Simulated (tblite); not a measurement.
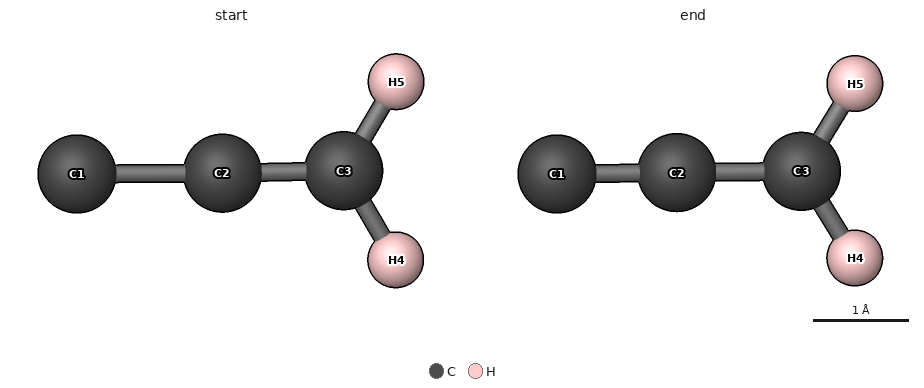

The structure of C3H2 before (left) and after (right) a relaxation, at one scale.

Style: ball-and-stick. Shown face on.

Method: GFN2-xTB geometry optimisation, gas phase in tblite. 

### What changed between the two?

The largest move after the best rigid fit is that of C1, 0.19 Å. Largest moves by element: C 0.19 Å, H 0.04 Å. Among the contacts that change: C1–C2 1.546 → 1.272 Å, C2–C3 1.287 → 1.324 Å, C3–H4 1.098 → 1.082 Å, C3–H5 1.087 → 1.082 Å. Bond angles that change, for instance: H4–C3–H5 118.9° → 116.8°. The energy falls by 1.604 eV in 10 geometry steps. The run took 0.02 s on 1 thread of Arm Neoverse V1, on a shared host.
